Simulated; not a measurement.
**C₂H₈Mg: molecular dynamics (part 1 of 3)**

C₂H₈Mg, computed with RKS B3LYP/def2-SVP.

It belongs to a series of runs on one base structure; here: dynamics from the highest image of the converged band. Figures and captions count atoms from 1; the log counts them from 0 in places.

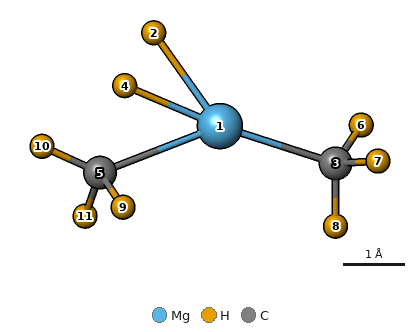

Figure 1. The starting structure (ball-and-stick view, seen at a tilt; atoms are numbered from 1 in the order of the input). Sticks mark near contacts.

Input file
```yaml
crystal:
  periodic: [false, false, false]
  atoms:
    - { symbol: Mg, position_ang: [0.436336, -0.164682, -0.179859] }
    - { symbol: H, position_ang: [0.388922, -0.365454, -2.070479] }
    - { symbol: C, position_ang: [1.693949, -0.367846, 1.476799] }
    - { symbol: H, position_ang: [-0.507955, -0.032553, -1.672959] }
    - { symbol: C, position_ang: [-1.663296, 0.43571, -0.782515] }
    - { symbol: H, position_ang: [2.426876, -1.182304, 1.345623] }
    - { symbol: H, position_ang: [2.269181, 0.557122, 1.661195] }
    - { symbol: H, position_ang: [1.122649, -0.581492, 2.396863] }
    - { symbol: H, position_ang: [-1.696086, 1.42166, -0.277614] }
    - { symbol: H, position_ang: [-2.224557, 0.561936, -1.72424] }
    - { symbol: H, position_ang: [-2.246117, -0.282093, -0.172714] }
basis:
  gaussian: { orbitals: def2-SVP }
hamiltonian:
  xc: b3lyp
md:
  timestep: 0.5
  n_steps: 200
  ensemble: nve
  temperature: 100.0
  initial_velocities: maxwell_boltzmann
  seed: 2241
```

Run on 2 threads of Intel Xeon (Granite Rapids), 16 GiB of memory available, shared host.

Launch command:
```bash
dft run input.yaml --threads 2 --pin off --max-ram 3072MiB --backend cpu --events-out ev --progress --plain --runs-dir out
```

Output
```
Engine: dft, x86_64-unknown-linux-gnu
Functional definition: B3LYP
  parameter a0 = 0.2
  parameter ax = 0.72
  parameter ac = 0.81
  exchange = (1 - a0 - ax)*slater_x + ax*b88_x + a0*exact_x
  correlation = (1 - ac)*vwn_rpa_c + ac*lyp_c
916 factors; integrals over basis functions are off by at most 4.8e-4 eV
mean field evaluation 1: about -7631.6481 eV, gradient 6.9e1 eV
mean field evaluation 2: about -7617.2127 eV, gradient 9.1e1 eV
mean field evaluation 4: about -7643.9996 eV, gradient 3.2e0 eV
mean field evaluation 8: about -7644.0287 eV, gradient 2.2e-2 eV
mean field -7644.02870576 eV, -280.9128736280 hartree, gradient 2.3e-5 eV, S^2 0.000000; 0 other end points of the search recorded, 0 dependent functions left out
the calculation of the forces begins
reference -7644.02897790 eV, -280.9128836289 hartree; 16, 16 occupied and 70, 70 virtual orbitals, 916 factors
md step     0: t =     0.00 fs  T =   100.0 K  F+E_penalty+E_count = -7644.02870576 eV  E_kin = 0.116334 eV  conserved = -7643.91237176 eV  (23 SCF iters)
these checks for a lower state are left out or cut short: starts, cluster_reference, orbital_swaps, neighbouring_geometries, increment
916 factors; integrals over basis functions are off by at most 4.8e-4 eV
mean field evaluation 16: about -7644.0253 eV, gradient 8.3e-4 eV
mean field -7644.02515357 eV, -280.9127430873 hartree, gradient 1.4e-5 eV, S^2 0.000000; 0 other end points of the search recorded, 0 dependent functions left out
the calculation of the forces begins
reference -7644.02542573 eV, -280.9127530889 hartree; 16, 16 occupied and 70, 70 virtual orbitals, 916 factors
md step     1: t =     0.50 fs  T =    97.0 K  F+E_penalty+E_count = -7644.02515357 eV  E_kin = 0.112875 eV  conserved = -7643.91227901 eV  (26 SCF iters)
[... from here on the SCF iterations and repeated set-up lines of each step are left out, up to the last step ...]
md step     2: t =     1.00 fs  T =    89.3 K  F+E_penalty+E_count = -7644.01600916 eV  E_kin = 0.103915 eV  conserved = -7643.91209418 eV  (26 SCF iters)
md step     3: t =     1.50 fs  T =    79.3 K  F+E_penalty+E_count = -7644.00408974 eV  E_kin = 0.092212 eV  conserved = -7643.91187760 eV  (26 SCF iters)
md step     4: t =     2.00 fs  T =    69.7 K  F+E_penalty+E_count = -7643.99275421 eV  E_kin = 0.081065 eV  conserved = -7643.91168900 eV  (22 SCF iters)
md step     5: t =     2.50 fs  T =    63.1 K  F+E_penalty+E_count = -7643.98495600 eV  E_kin = 0.073382 eV  conserved = -7643.91157387 eV  (22 SCF iters)
md step     6: t =     3.00 fs  T =    61.0 K  F+E_penalty+E_count = -7643.98251110 eV  E_kin = 0.070955 eV  conserved = -7643.91155608 eV  (22 SCF iters)
md step     7: t =     3.50 fs  T =    63.7 K  F+E_penalty+E_count = -7643.98570845 eV  E_kin = 0.074073 eV  conserved = -7643.91163550 eV  (22 SCF iters)
md step     8: t =     4.00 fs  T =    70.1 K  F+E_penalty+E_count = -7643.99330689 eV  E_kin = 0.081517 eV  conserved = -7643.91178957 eV  (22 SCF iters)
md step     9: t =     4.50 fs  T =    78.2 K  F+E_penalty+E_count = -7644.00289743 eV  E_kin = 0.090920 eV  conserved = -7643.91197736 eV  (26 SCF iters)
md step    10: t =     5.00 fs  T =    85.5 K  F+E_penalty+E_count = -7644.01156215 eV  E_kin = 0.099416 eV  conserved = -7643.91214623 eV  (26 SCF iters)
md step    11: t =     5.50 fs  T =    89.8 K  F+E_penalty+E_count = -7644.01671789 eV  E_kin = 0.104477 eV  conserved = -7643.91224123 eV  (26 SCF iters)
md step    12: t =     6.00 fs  T =    90.0 K  F+E_penalty+E_count = -7644.01697908 eV  E_kin = 0.104759 eV  conserved = -7643.91222042 eV  (26 SCF iters)
md step    13: t =     6.50 fs  T =    86.6 K  F+E_penalty+E_count = -7644.01279593 eV  E_kin = 0.100722 eV  conserved = -7643.91207344 eV  (27 SCF iters)
md step    14: t =     7.00 fs  T =    81.4 K  F+E_penalty+E_count = -7644.00657687 eV  E_kin = 0.094739 eV  conserved = -7643.91183796 eV  (27 SCF iters)
md step    15: t =     7.50 fs  T =    77.8 K  F+E_penalty+E_count = -7644.00207056 eV  E_kin = 0.090473 eV  conserved = -7643.91159760 eV  (25 SCF iters)
md step    16: t =     8.00 fs  T =    78.7 K  F+E_penalty+E_count = -7644.00306082 eV  E_kin = 0.091608 eV  conserved = -7643.91145265 eV  (26 SCF iters)
md step    17: t =     8.50 fs  T =    86.3 K  F+E_penalty+E_count = -7644.01183495 eV  E_kin = 0.100363 eV  conserved = -7643.91147185 eV  (26 SCF iters)
md step    18: t =     9.00 fs  T =   100.1 K  F+E_penalty+E_count = -7644.02815070 eV  E_kin = 0.116497 eV  conserved = -7643.91165407 eV  (24 SCF iters)
md step    19: t =     9.50 fs  T =   118.1 K  F+E_penalty+E_count = -7644.04926199 eV  E_kin = 0.137333 eV  conserved = -7643.91192893 eV  (26 SCF iters)
md step    20: t =    10.00 fs  T =   136.5 K  F+E_penalty+E_count = -7644.07099825 eV  E_kin = 0.158804 eV  conserved = -7643.91219383 eV  (26 SCF iters)
md step    21: t =    10.50 fs  T =   152.1 K  F+E_penalty+E_count = -7644.08934535 eV  E_kin = 0.176984 eV  conserved = -7643.91236121 eV  (26 SCF iters)
md step    22: t =    11.00 fs  T =   162.8 K  F+E_penalty+E_count = -7644.10182506 eV  E_kin = 0.189440 eV  conserved = -7643.91238488 eV  (26 SCF iters)
md step    23: t =    11.50 fs  T =   168.5 K  F+E_penalty+E_count = -7644.10823975 eV  E_kin = 0.195976 eV  conserved = -7643.91226336 eV  (26 SCF iters)
md step    24: t =    12.00 fs  T =   170.8 K  F+E_penalty+E_count = -7644.11070711 eV  E_kin = 0.198677 eV  conserved = -7643.91203024 eV  (26 SCF iters)
md step    25: t =    12.50 fs  T =   173.1 K  F+E_penalty+E_count = -7644.11311225 eV  E_kin = 0.201367 eV  conserved = -7643.91174556 eV  (26 SCF iters)
md step    26: t =    13.00 fs  T =   179.3 K  F+E_penalty+E_count = -7644.12011623 eV  E_kin = 0.208626 eV  conserved = -7643.91149014 eV  (27 SCF iters)
md step    27: t =    13.50 fs  T =   193.0 K  F+E_penalty+E_count = -7644.13585003 eV  E_kin = 0.224500 eV  conserved = -7643.91135034 eV  (26 SCF iters)
md step    28: t =    14.00 fs  T =   215.9 K  F+E_penalty+E_count = -7644.16256100 eV  E_kin = 0.251175 eV  conserved = -7643.91138632 eV  (26 SCF iters)
md step    29: t =    14.50 fs  T =   247.6 K  F+E_penalty+E_count = -7644.19969883 eV  E_kin = 0.288100 eV  conserved = -7643.91159876 eV  (26 SCF iters)
md step    30: t =    15.00 fs  T =   285.4 K  F+E_penalty+E_count = -7644.24393724 eV  E_kin = 0.332018 eV  conserved = -7643.91191930 eV  (25 SCF iters)
md step    31: t =    15.50 fs  T =   324.9 K  F+E_penalty+E_count = -7644.29024638 eV  E_kin = 0.378006 eV  conserved = -7643.91223993 eV  (27 SCF iters)
md step    32: t =    16.00 fs  T =   362.0 K  F+E_penalty+E_count = -7644.33357939 eV  E_kin = 0.421121 eV  conserved = -7643.91245834 eV  (25 SCF iters)
md step    33: t =    16.50 fs  T =   393.7 K  F+E_penalty+E_count = -7644.37048577 eV  E_kin = 0.457975 eV  conserved = -7643.91251115 eV  (25 SCF iters)
md step    34: t =    17.00 fs  T =   419.3 K  F+E_penalty+E_count = -7644.40012490 eV  E_kin = 0.487738 eV  conserved = -7643.91238647 eV  (26 SCF iters)
md step    35: t =    17.50 fs  T =   440.4 K  F+E_penalty+E_count = -7644.42445392 eV  E_kin = 0.512328 eV  conserved = -7643.91212586 eV  (27 SCF iters)
md step    36: t =    18.00 fs  T =   460.5 K  F+E_penalty+E_count = -7644.44755432 eV  E_kin = 0.535734 eV  conserved = -7643.91182044 eV  (25 SCF iters)
md step    37: t =    18.50 fs  T =   483.6 K  F+E_penalty+E_count = -7644.47418202 eV  E_kin = 0.562588 eV  conserved = -7643.91159429 eV  (24 SCF iters)
md step    38: t =    19.00 fs  T =   512.6 K  F+E_penalty+E_count = -7644.50784190 eV  E_kin = 0.596278 eV  conserved = -7643.91156424 eV  (26 SCF iters)
md step    39: t =    19.50 fs  T =   547.8 K  F+E_penalty+E_count = -7644.54902642 eV  E_kin = 0.637244 eV  conserved = -7643.91178208 eV  (26 SCF iters)
md step    40: t =    20.00 fs  T =   586.5 K  F+E_penalty+E_count = -7644.59448925 eV  E_kin = 0.682302 eV  conserved = -7643.91218752 eV  (25 SCF iters)
md step    41: t =    20.50 fs  T =   623.8 K  F+E_penalty+E_count = -7644.63824173 eV  E_kin = 0.725636 eV  conserved = -7643.91260557 eV  (25 SCF iters)
md step    42: t =    21.00 fs  T =   654.5 K  F+E_penalty+E_count = -7644.67424327 eV  E_kin = 0.761425 eV  conserved = -7643.91281788 eV  (25 SCF iters)
md step    43: t =    21.50 fs  T =   676.4 K  F+E_penalty+E_count = -7644.69963662 eV  E_kin = 0.786933 eV  conserved = -7643.91270317 eV  (26 SCF iters)
md step    44: t =    22.00 fs  T =   691.2 K  F+E_penalty+E_count = -7644.71641362 eV  E_kin = 0.804048 eV  conserved = -7643.91236517 eV  (26 SCF iters)
md step    45: t =    22.50 fs  T =   702.9 K  F+E_penalty+E_count = -7644.72975720 eV  E_kin = 0.817672 eV  conserved = -7643.91208487 eV  (26 SCF iters)
md step    46: t =    23.00 fs  T =   715.0 K  F+E_penalty+E_count = -7644.74389917 eV  E_kin = 0.831832 eV  conserved = -7643.91206687 eV  (26 SCF iters)
md step    47: t =    23.50 fs  T =   728.0 K  F+E_penalty+E_count = -7644.75915746 eV  E_kin = 0.846915 eV  conserved = -7643.91224258 eV  (26 SCF iters)
md step    48: t =    24.00 fs  T =   739.7 K  F+E_penalty+E_count = -7644.77289625 eV  E_kin = 0.860516 eV  conserved = -7643.91238064 eV  (26 SCF iters)
md step    49: t =    24.50 fs  T =   748.3 K  F+E_penalty+E_count = -7644.78290533 eV  E_kin = 0.870570 eV  conserved = -7643.91233581 eV  (26 SCF iters)
md step    50: t =    25.00 fs  T =   754.3 K  F+E_penalty+E_count = -7644.78964712 eV  E_kin = 0.877503 eV  conserved = -7643.91214429 eV  (25 SCF iters)
md step    51: t =    25.50 fs  T =   759.8 K  F+E_penalty+E_count = -7644.79585382 eV  E_kin = 0.883914 eV  conserved = -7643.91194006 eV  (26 SCF iters)
md step    52: t =    26.00 fs  T =   767.4 K  F+E_penalty+E_count = -7644.80454087 eV  E_kin = 0.892693 eV  conserved = -7643.91184762 eV  (26 SCF iters)
md step    53: t =    26.50 fs  T =   778.0 K  F+E_penalty+E_count = -7644.81705652 eV  E_kin = 0.905128 eV  conserved = -7643.91192829 eV  (26 SCF iters)
md step    54: t =    27.00 fs  T =   790.7 K  F+E_penalty+E_count = -7644.83207574 eV  E_kin = 0.919905 eV  conserved = -7643.91217124 eV  (26 SCF iters)
md step    55: t =    27.50 fs  T =   802.2 K  F+E_penalty+E_count = -7644.84576779 eV  E_kin = 0.933272 eV  conserved = -7643.91249548 eV  (26 SCF iters)
md step    56: t =    28.00 fs  T =   808.3 K  F+E_penalty+E_count = -7644.85311683 eV  E_kin = 0.940360 eV  conserved = -7643.91275680 eV  (24 SCF iters)
md step    57: t =    28.50 fs  T =   805.8 K  F+E_penalty+E_count = -7644.85023560 eV  E_kin = 0.937455 eV  conserved = -7643.91278027 eV  (26 SCF iters)
md step    58: t =    29.00 fs  T =   794.8 K  F+E_penalty+E_count = -7644.83705326 eV  E_kin = 0.924598 eV  conserved = -7643.91245501 eV  (26 SCF iters)
md step    59: t =    29.50 fs  T =   779.6 K  F+E_penalty+E_count = -7644.81883901 eV  E_kin = 0.906960 eV  conserved = -7643.91187894 eV  (26 SCF iters)
md step    60: t =    30.00 fs  T =   767.7 K  F+E_penalty+E_count = -7644.80449535 eV  E_kin = 0.893098 eV  conserved = -7643.91139725 eV  (26 SCF iters)
md step    61: t =    30.50 fs  T =   765.0 K  F+E_penalty+E_count = -7644.80129299 eV  E_kin = 0.889922 eV  conserved = -7643.91137051 eV  (25 SCF iters)
md step    62: t =    31.00 fs  T =   771.7 K  F+E_penalty+E_count = -7644.80959158 eV  E_kin = 0.897768 eV  conserved = -7643.91182372 eV  (26 SCF iters)
md step    63: t =    31.50 fs  T =   782.3 K  F+E_penalty+E_count = -7644.82248815 eV  E_kin = 0.910074 eV  conserved = -7643.91241464 eV  (26 SCF iters)
md step    64: t =    32.00 fs  T =   789.2 K  F+E_penalty+E_count = -7644.83082698 eV  E_kin = 0.918059 eV  conserved = -7643.91276761 eV  (25 SCF iters)
md step    65: t =    32.50 fs  T =   787.5 K  F+E_penalty+E_count = -7644.82888535 eV  E_kin = 0.916137 eV  conserved = -7643.91274791 eV  (25 SCF iters)
md step    66: t =    33.00 fs  T =   777.2 K  F+E_penalty+E_count = -7644.81662962 eV  E_kin = 0.904175 eV  conserved = -7643.91245461 eV  (27 SCF iters)
md step    67: t =    33.50 fs  T =   761.9 K  F+E_penalty+E_count = -7644.79838340 eV  E_kin = 0.886308 eV  conserved = -7643.91207571 eV  (27 SCF iters)
md step    68: t =    34.00 fs  T =   746.3 K  F+E_penalty+E_count = -7644.77995037 eV  E_kin = 0.868172 eV  conserved = -7643.91177880 eV  (26 SCF iters)
md step    69: t =    34.50 fs  T =   734.3 K  F+E_penalty+E_count = -7644.76593695 eV  E_kin = 0.854270 eV  conserved = -7643.91166675 eV  (26 SCF iters)
md step    70: t =    35.00 fs  T =   727.5 K  F+E_penalty+E_count = -7644.75808745 eV  E_kin = 0.846325 eV  conserved = -7643.91176238 eV  (27 SCF iters)
md step    71: t =    35.50 fs  T =   724.6 K  F+E_penalty+E_count = -7644.75494072 eV  E_kin = 0.842943 eV  conserved = -7643.91199766 eV  (26 SCF iters)
md step    72: t =    36.00 fs  T =   722.7 K  F+E_penalty+E_count = -7644.75295907 eV  E_kin = 0.840740 eV  conserved = -7643.91221905 eV  (26 SCF iters)
md step    73: t =    36.50 fs  T =   719.2 K  F+E_penalty+E_count = -7644.74894452 eV  E_kin = 0.836694 eV  conserved = -7643.91225065 eV  (26 SCF iters)
md step    74: t =    37.00 fs  T =   714.0 K  F+E_penalty+E_count = -7644.74264379 eV  E_kin = 0.830605 eV  conserved = -7643.91203856 eV  (27 SCF iters)
md step    75: t =    37.50 fs  T =   709.7 K  F+E_penalty+E_count = -7644.73738242 eV  E_kin = 0.825615 eV  conserved = -7643.91176720 eV  (24 SCF iters)
md step    76: t =    38.00 fs  T =   709.6 K  F+E_penalty+E_count = -7644.73720282 eV  E_kin = 0.825459 eV  conserved = -7643.91174371 eV  (26 SCF iters)
md step    77: t =    38.50 fs  T =   713.8 K  F+E_penalty+E_count = -7644.74240136 eV  E_kin = 0.830336 eV  conserved = -7643.91206541 eV  (27 SCF iters)
md step    78: t =    39.00 fs  T =   718.4 K  F+E_penalty+E_count = -7644.74818308 eV  E_kin = 0.835707 eV  conserved = -7643.91247634 eV  (28 SCF iters)
md step    79: t =    39.50 fs  T =   718.4 K  F+E_penalty+E_count = -7644.74838135 eV  E_kin = 0.835751 eV  conserved = -7643.91263078 eV  (27 SCF iters)
md step    80: t =    40.00 fs  T =   711.9 K  F+E_penalty+E_count = -7644.74057414 eV  E_kin = 0.828164 eV  conserved = -7643.91241031 eV  (27 SCF iters)
md step    81: t =    40.50 fs  T =   701.5 K  F+E_penalty+E_count = -7644.72800024 eV  E_kin = 0.816040 eV  conserved = -7643.91196073 eV  (27 SCF iters)
md step    82: t =    41.00 fs  T =   692.8 K  F+E_penalty+E_count = -7644.71749067 eV  E_kin = 0.805957 eV  conserved = -7643.91153382 eV  (27 SCF iters)
md step    83: t =    41.50 fs  T =   691.4 K  F+E_penalty+E_count = -7644.71563429 eV  E_kin = 0.804300 eV  conserved = -7643.91133396 eV  (27 SCF iters)
md step    84: t =    42.00 fs  T =   699.8 K  F+E_penalty+E_count = -7644.72554641 eV  E_kin = 0.814100 eV  conserved = -7643.91144682 eV  (26 SCF iters)
md step    85: t =    42.50 fs  T =   716.6 K  F+E_penalty+E_count = -7644.74546236 eV  E_kin = 0.833632 eV  conserved = -7643.91183024 eV  (27 SCF iters)
md step    86: t =    43.00 fs  T =   736.7 K  F+E_penalty+E_count = -7644.76938603 eV  E_kin = 0.857052 eV  conserved = -7643.91233428 eV  (27 SCF iters)
md step    87: t =    43.50 fs  T =   753.7 K  F+E_penalty+E_count = -7644.78949287 eV  E_kin = 0.876756 eV  conserved = -7643.91273728 eV  (27 SCF iters)
md step    88: t =    44.00 fs  T =   762.3 K  F+E_penalty+E_count = -7644.79964099 eV  E_kin = 0.886822 eV  conserved = -7643.91281924 eV  (27 SCF iters)
md step    89: t =    44.50 fs  T =   761.8 K  F+E_penalty+E_count = -7644.79872743 eV  E_kin = 0.886230 eV  conserved = -7643.91249741 eV  (27 SCF iters)
```

Run time: the B3LYP/def2-SVP dynamics run behind this (11 atoms in its input) took 2.6 min (wall time) on 2 threads of Intel Xeon 6975P-C (Granite Rapids). The machine was shared, and the program was a development build.
